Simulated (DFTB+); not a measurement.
## C4H7S (charge −1): geometry relaxation (part 1 of 3)

System: C4H7S, charge −1, SMILES C=CC(C)[S-].
Method: DFTB2, R-SCC (DFTB+ 25.1).

The geometry comes from this level: GFN2-xTB.

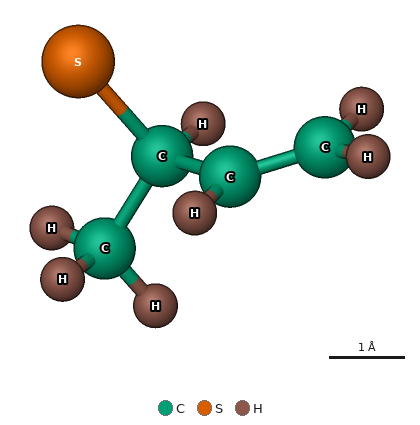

The structure as given in the input (ball-and-stick view, seen at a tilt). Bond lengths as drawn: C–C 1.33 to 1.53 Å, C–H 1.08 to 1.10 Å and C–S 1.82 Å.

### Input (dftb_in.hsd)
```
Geometry = xyzFormat {
  <<< "mol.xyz"
}

Driver = ConjugateGradient {
  MovedAtoms = 1:-1
  MaxForceComponent = 0.001
  MaxSteps = 100
  AppendGeometries = Yes
}

Hamiltonian = DFTB {
  SCC = Yes
  SlaterKosterFiles = Type2FileNames {
    Prefix = "slakos/"
    Separator = ""
    Suffix = ".spl"
    LowerCaseTypeName = Yes
  }
  MaxAngularMomentum = {
    C = "p"
    S = "d"
    H = "s"
  }
  Charge = -1
}

Analysis = {
  PrintForces = Yes
}

Options = {
  WriteResultsTag = Yes
}

ParserOptions = {
  ParserVersion = 14
}
```

### File mol.xyz
```
12

C     -1.854340    -0.423460     0.723710
C     -0.894920    -0.152330    -0.156460
C      0.394500     0.507120     0.146870
C      1.590580    -0.208080    -0.475690
S      0.178340     2.172230    -0.559300
H     -1.723340    -0.232890     1.778390
H     -2.824210    -0.795250     0.425740
H     -1.068880    -0.332490    -1.212150
H      0.541510     0.601930     1.232630
H      2.501040     0.359110    -0.285360
H      1.705170    -1.216740    -0.063810
H      1.454540    -0.279150    -1.554570
```

Launched with:
```bash
dftb+ > output.log
```

### What the program printed
```
|  DFTB+ development version (commit: a23bfb2)

Reading input file 'dftb_in.hsd'
Parser version: 14

--------------------------------------------------------------------------------
Reading SK-files:
./slakos/cc.spl
./slakos/cs.spl
./slakos/ch.spl
./slakos/ss.spl
./slakos/sh.spl
./slakos/hh.spl
Done.
WARNING!
-> This driver is deprecated and will be removed in future versions.
Please use the GeometryOptimisation driver instead.
Path: dftbplusinput/Driver/ConjugateGradient
Line: 5-10 (File: dftb_in.hsd)

Processed input in HSD format written to 'dftb_pin.hsd'

Starting initialization...
--------------------------------------------------------------------------------
WARNING!
-> Dipole printed for a charged system : origin dependent quantity
OpenMP threads:              1
Chosen random seed:          10045054
Current stacksize:           unlimited
Mode:                        Conjugate gradient relaxation
Self consistent charges:     Yes
SCC-tolerance:                 0.100000E-04
Max. scc iterations:                    100
Shell resolved Hubbard:      No
Spin polarisation:           No
Nr. of up electrons:            15.000000
Nr. of down electrons:          15.000000
Periodic boundaries:         No
Electronic solver:           Relatively robust
Mixer:                       Broyden mixer
Mixing parameter:                  0.200000
Nr. of chrg. vec. in memory:            100
Max. SCC-cycles:                        100
Nr. of moved atoms:                      12
Max. nr. of geometry steps:             100
Force tolerance:               0.100000E-02
Electronic temperature:              0.100000E-07 H      0.272114E-06 eV
Initial charges:             Set automatically (system chrg:  -0.100E+01)
Included shells:             C:  s, p
                             S:  s, p, d
                             H:  s
Extra options:
                             Mulliken analysis
Force type                   original

--------------------------------------------------------------------------------

***  Geometry step: 0

 iSCC Total electronic   Diff electronic      SCC error
    1   -0.12062822E+02    0.00000000E+00    0.10592486E+01
    2   -0.12102814E+02   -0.12062822E+02    0.67010593E+00
    3   -0.12127451E+02   -0.39991953E-01    0.71824914E-01
    4   -0.12127758E+02   -0.24636205E-01    0.36200725E-01
    5   -0.12127818E+02   -0.30713956E-03    0.88081804E-02
    6   -0.12127825E+02   -0.60651977E-04    0.41944650E-02
    7   -0.12127827E+02   -0.67009072E-05    0.13861749E-02
    8   -0.12127827E+02   -0.14939839E-05    0.10737415E-03
    9   -0.12127827E+02   -0.17796586E-06    0.30837769E-04
   10   -0.12127827E+02   -0.20291075E-08    0.17438423E-04
   11   -0.12127827E+02   -0.34448888E-10    0.76991802E-06

Total Energy:                      -11.9258417376 H         -324.5187 eV
Extrapolated to 0K:                -11.9258417376 H         -324.5187 eV
Total Mermin free energy:          -11.9258417376 H         -324.5187 eV
Force related energy:              -11.9258417376 H         -324.5187 eV

Maximal force component:             0.210191E-01
Averaged force norm:                 0.134057E-01

--------------------------------------------------------------------------------

***  Geometry step: 1

 iSCC Total electronic   Diff electronic      SCC error
    1   -0.12064587E+02    0.00000000E+00    0.12101462E+00
    2   -0.12066221E+02    0.63239391E-01    0.48136217E-01
    3   -0.12066517E+02   -0.16340913E-02    0.21859199E-01
    4   -0.12066522E+02   -0.29545113E-03    0.38409884E-02
    5   -0.12066524E+02   -0.49811122E-05    0.17554773E-02
    6   -0.12066524E+02   -0.22474853E-05    0.20595432E-03
    7   -0.12066524E+02   -0.10654490E-06    0.11485205E-03
    8   -0.12066524E+02   -0.35721346E-08    0.52411526E-04
    9   -0.12066524E+02   -0.13141115E-08    0.83006285E-05

Total Energy:                      -11.9174943475 H         -324.2915 eV
Extrapolated to 0K:                -11.9174943475 H         -324.2915 eV
Total Mermin free energy:          -11.9174943475 H         -324.2915 eV
Force related energy:              -11.9174943475 H         -324.2915 eV

Maximal force component:             0.101025E+00
Averaged force norm:                 0.460205E-01

--------------------------------------------------------------------------------

***  Geometry step: 2

 iSCC Total electronic   Diff electronic      SCC error
    1   -0.12109107E+02    0.00000000E+00    0.72461425E-01
    2   -0.12109505E+02   -0.42583114E-01    0.36187466E-01
    3   -0.12109658E+02   -0.39783251E-03    0.11705751E-01
    4   -0.12109661E+02   -0.15243857E-03    0.19982179E-02
    5   -0.12109661E+02   -0.31534808E-05    0.85227106E-03
    6   -0.12109661E+02   -0.20349264E-07    0.83266548E-04
    7   -0.12109661E+02   -0.74424015E-07    0.26038967E-04
    8   -0.12109661E+02   -0.74848217E-09    0.33233389E-04
    9   -0.12109661E+02    0.24254376E-10    0.22782156E-05

Total Energy:                      -11.9273012144 H         -324.5584 eV
Extrapolated to 0K:                -11.9273012144 H         -324.5584 eV
Total Mermin free energy:          -11.9273012144 H         -324.5584 eV
Force related energy:              -11.9273012144 H         -324.5584 eV

Maximal force component:             0.164694E-01
Averaged force norm:                 0.102605E-01

--------------------------------------------------------------------------------

***  Geometry step: 3

 iSCC Total electronic   Diff electronic      SCC error
    1   -0.12101214E+02    0.00000000E+00    0.27128602E-01
    2   -0.12101234E+02    0.84471880E-02    0.16262993E-01
    3   -0.12101242E+02   -0.20066365E-04    0.30698360E-02
    4   -0.12101242E+02   -0.81101512E-05    0.24130334E-03
    5   -0.12101242E+02   -0.60438777E-06    0.12294875E-03
    6   -0.12101242E+02   -0.17268587E-08    0.15287767E-04
    7   -0.12101242E+02   -0.91442587E-09    0.41191499E-05

Total Energy:                      -11.9280984271 H         -324.5801 eV
Extrapolated to 0K:                -11.9280984271 H         -324.5801 eV
Total Mermin free energy:          -11.9280984271 H         -324.5801 eV
Force related energy:              -11.9280984271 H         -324.5801 eV

Maximal force component:             0.109836E-01
Averaged force norm:                 0.668339E-02

--------------------------------------------------------------------------------

***  Geometry step: 4

 iSCC Total electronic   Diff electronic      SCC error
    1   -0.12101976E+02    0.00000000E+00    0.23701227E-02
    2   -0.12101976E+02   -0.73362638E-03    0.14194935E-02
    3   -0.12101976E+02   -0.15219980E-06    0.27105763E-03
    4   -0.12101976E+02   -0.60120952E-07    0.20087532E-04
    5   -0.12101976E+02   -0.45843773E-08    0.26919997E-05

Total Energy:                      -11.9281061803 H         -324.5803 eV
Extrapolated to 0K:                -11.9281061803 H         -324.5803 eV
Total Mermin free energy:          -11.9281061803 H         -324.5803 eV
Force related energy:              -11.9281061803 H         -324.5803 eV

Maximal force component:             0.101275E-01
Averaged force norm:                 0.617766E-02

--------------------------------------------------------------------------------

***  Geometry step: 5

 iSCC Total electronic   Diff electronic      SCC error
    1   -0.12097322E+02    0.00000000E+00    0.16033198E-01
    2   -0.12097331E+02    0.46545263E-02    0.11189439E-01
    3   -0.12097335E+02   -0.88995416E-05    0.23981200E-02
    4   -0.12097335E+02   -0.42489444E-05    0.40178068E-03
    5   -0.12097335E+02   -0.22788915E-06    0.12244713E-03
    6   -0.12097335E+02   -0.51119518E-08    0.26602329E-04
    7   -0.12097335E+02   -0.32513903E-09    0.49234628E-05

Total Energy:                      -11.9284947700 H         -324.5909 eV
Extrapolated to 0K:                -11.9284947700 H         -324.5909 eV
Total Mermin free energy:          -11.9284947700 H         -324.5909 eV
Force related energy:              -11.9284947700 H         -324.5909 eV

Maximal force component:             0.814179E-02
Averaged force norm:                 0.430685E-02

--------------------------------------------------------------------------------

***  Geometry step: 6

 iSCC Total electronic   Diff electronic      SCC error
    1   -0.12098429E+02    0.00000000E+00    0.36918674E-02
    2   -0.12098430E+02   -0.10939740E-02    0.25719609E-02
    3   -0.12098430E+02   -0.46987936E-06    0.54457410E-03
    4   -0.12098430E+02   -0.22608436E-06    0.88524535E-04
    5   -0.12098430E+02   -0.11807101E-07    0.14410987E-04
    6   -0.12098430E+02   -0.25556446E-09    0.56719713E-05

Total Energy:                      -11.9285357364 H         -324.5920 eV
Extrapolated to 0K:                -11.9285357364 H         -324.5920 eV
Total Mermin free energy:          -11.9285357364 H         -324.5920 eV
Force related energy:              -11.9285357364 H         -324.5920 eV

Maximal force component:             0.475531E-02
Averaged force norm:                 0.298943E-02

--------------------------------------------------------------------------------

***  Geometry step: 7

 iSCC Total electronic   Diff electronic      SCC error
    1   -0.12093814E+02    0.00000000E+00    0.13189305E-01
    2   -0.12093823E+02    0.46157249E-02    0.76677336E-02
    3   -0.12093827E+02   -0.93578725E-05    0.15493605E-02
    4   -0.12093827E+02   -0.34191864E-05    0.26711242E-03
    5   -0.12093827E+02   -0.23431242E-06    0.13633863E-03
    6   -0.12093827E+02   -0.48263402E-08    0.25987484E-04
    7   -0.12093827E+02   -0.24162006E-09    0.24208567E-05

Total Energy:                      -11.9285411596 H         -324.5921 eV
Extrapolated to 0K:                -11.9285411596 H         -324.5921 eV
Total Mermin free energy:          -11.9285411596 H         -324.5921 eV
Force related energy:              -11.9285411596 H         -324.5921 eV

Maximal force component:             0.127834E-01
Averaged force norm:                 0.648854E-02

--------------------------------------------------------------------------------

***  Geometry step: 8

 iSCC Total electronic   Diff electronic      SCC error
    1   -0.12096097E+02    0.00000000E+00    0.64244090E-02
    2   -0.12096099E+02   -0.22697557E-02    0.37721160E-02
    3   -0.12096100E+02   -0.21423340E-05    0.75534710E-03
    4   -0.12096100E+02   -0.82443966E-06    0.12446478E-03
    5   -0.12096100E+02   -0.57824105E-07    0.34494384E-04
    6   -0.12096100E+02   -0.42828141E-09    0.11840669E-04
    7   -0.12096100E+02   -0.15373125E-09    0.10898200E-05

Total Energy:                      -11.9286398525 H         -324.5948 eV
Extrapolated to 0K:                -11.9286398525 H         -324.5948 eV
Total Mermin free energy:          -11.9286398525 H         -324.5948 eV
Force related energy:              -11.9286398525 H         -324.5948 eV

Maximal force component:             0.510867E-02
Averaged force norm:                 0.299218E-02

--------------------------------------------------------------------------------

***  Geometry step: 9

 iSCC Total electronic   Diff electronic      SCC error
    1   -0.12097355E+02    0.00000000E+00    0.71223583E-02
    2   -0.12097358E+02   -0.12548911E-02    0.37261817E-02
    3   -0.12097359E+02   -0.30930024E-05    0.96037405E-03
    4   -0.12097359E+02   -0.12367934E-05    0.87334211E-04
    5   -0.12097359E+02   -0.46230411E-07    0.46059402E-04
    6   -0.12097359E+02   -0.74963324E-09    0.12077158E-04
    7   -0.12097359E+02   -0.80660811E-10    0.16849369E-05

Total Energy:                      -11.9287220558 H         -324.5970 eV
Extrapolated to 0K:                -11.9287220558 H         -324.5970 eV
Total Mermin free energy:          -11.9287220558 H         -324.5970 eV
Force related energy:              -11.9287220558 H         -324.5970 eV

Maximal force component:             0.276780E-02
Averaged force norm:                 0.186290E-02

--------------------------------------------------------------------------------

***  Geometry step: 10

 iSCC Total electronic   Diff electronic      SCC error
    1   -0.12099287E+02    0.00000000E+00    0.11222595E-01
    2   -0.12099294E+02   -0.19278402E-02    0.59873279E-02
    3   -0.12099297E+02   -0.72389991E-05    0.15060324E-02
    4   -0.12099297E+02   -0.30946984E-05    0.13734601E-03
    5   -0.12099297E+02   -0.11594773E-06    0.81251375E-04
    6   -0.12099297E+02   -0.18487150E-08    0.19259343E-04
    7   -0.12099297E+02   -0.41185721E-09    0.24010828E-05

Total Energy:                      -11.9285130084 H         -324.5914 eV
Extrapolated to 0K:                -11.9285130084 H         -324.5914 eV
Total Mermin free energy:          -11.9285130084 H         -324.5914 eV
Force related energy:              -11.9285130084 H         -324.5914 eV

Maximal force component:             0.136272E-01
Averaged force norm:                 0.695437E-02

--------------------------------------------------------------------------------

***  Geometry step: 11

 iSCC Total electronic   Diff electronic      SCC error
    1   -0.12097362E+02    0.00000000E+00    0.11366888E-01
    2   -0.12097370E+02    0.19354795E-02    0.59367222E-02
    3   -0.12097373E+02   -0.78786306E-05    0.15637789E-02
    4   -0.12097373E+02   -0.30853975E-05    0.14620185E-03
    5   -0.12097373E+02   -0.12194703E-06    0.68838588E-04
    6   -0.12097373E+02   -0.83502449E-09    0.19627931E-04
    7   -0.12097373E+02   -0.67674932E-09    0.17421297E-05

Total Energy:                      -11.9287220661 H         -324.5970 eV
Extrapolated to 0K:                -11.9287220661 H         -324.5970 eV
Total Mermin free energy:          -11.9287220661 H         -324.5970 eV
Force related energy:              -11.9287220661 H         -324.5970 eV

Maximal force component:             0.280527E-02
Averaged force norm:                 0.188414E-02

--------------------------------------------------------------------------------

***  Geometry step: 12

 iSCC Total electronic   Diff electronic      SCC error
    1   -0.12097906E+02    0.00000000E+00    0.21713501E-02
    2   -0.12097906E+02   -0.53312322E-03    0.15793142E-02
    3   -0.12097907E+02   -0.15817573E-06    0.18579398E-03
    4   -0.12097907E+02   -0.16639521E-06    0.36709534E-04
    5   -0.12097907E+02   -0.32278233E-08    0.85626368E-05

Total Energy:                      -11.9287772910 H         -324.5985 eV
Extrapolated to 0K:                -11.9287772910 H         -324.5985 eV
Total Mermin free energy:          -11.9287772910 H         -324.5985 eV
Force related energy:              -11.9287772910 H         -324.5985 eV

Maximal force component:             0.188877E-02
Averaged force norm:                 0.143914E-02

--------------------------------------------------------------------------------

***  Geometry step: 13

 iSCC Total electronic   Diff electronic      SCC error
    1   -0.12097896E+02    0.00000000E+00    0.49081782E-04
    2   -0.12097896E+02    0.10647771E-04    0.35765131E-04
    3   -0.12097896E+02   -0.82712504E-10    0.37675591E-05

Total Energy:                      -11.9287773176 H         -324.5985 eV
Extrapolated to 0K:                -11.9287773176 H         -324.5985 eV
Total Mermin free energy:          -11.9287773176 H         -324.5985 eV
Force related energy:              -11.9287773176 H         -324.5985 eV

Maximal force component:             0.186170E-02
Averaged force norm:                 0.140725E-02

--------------------------------------------------------------------------------

***  Geometry step: 14

 iSCC Total electronic   Diff electronic      SCC error
    1   -0.12098216E+02    0.00000000E+00    0.38353599E-02
    2   -0.12098217E+02   -0.32044281E-03    0.18975545E-02
    3   -0.12098218E+02   -0.10512808E-05    0.53492876E-03
    4   -0.12098218E+02   -0.44384507E-06    0.57307997E-04
    5   -0.12098218E+02   -0.24924933E-07    0.14402014E-04
    6   -0.12098218E+02   -0.21651125E-09    0.44223408E-05

Total Energy:                      -11.9287988609 H         -324.5991 eV
Extrapolated to 0K:                -11.9287988609 H         -324.5991 eV
Total Mermin free energy:          -11.9287988609 H         -324.5991 eV
Force related energy:              -11.9287988609 H         -324.5991 eV

Maximal force component:             0.355266E-02
Averaged force norm:                 0.178521E-02

--------------------------------------------------------------------------------

***  Geometry step: 15

 iSCC Total electronic   Diff electronic      SCC error
    1   -0.12098123E+02    0.00000000E+00    0.12099860E-02
    2   -0.12098123E+02    0.94814181E-04    0.60011460E-03
    3   -0.12098123E+02   -0.10410189E-06    0.16770272E-03
    4   -0.12098123E+02   -0.44206882E-07    0.17481363E-04
    5   -0.12098123E+02   -0.24825368E-08    0.24648250E-05

Total Energy:                      -11.9288046334 H         -324.5993 eV
Extrapolated to 0K:                -11.9288046334 H         -324.5993 eV
Total Mermin free energy:          -11.9288046334 H         -324.5993 eV
Force related energy:              -11.9288046334 H         -324.5993 eV

Maximal force component:             0.183323E-02
Averaged force norm:                 0.113488E-02
```

Timing: the DFTB+ run behind this (12 atoms in its input) took 0.43 s on one thread of Intel Xeon at 2.7 GHz. The host was shared with other jobs, which can slow a run.
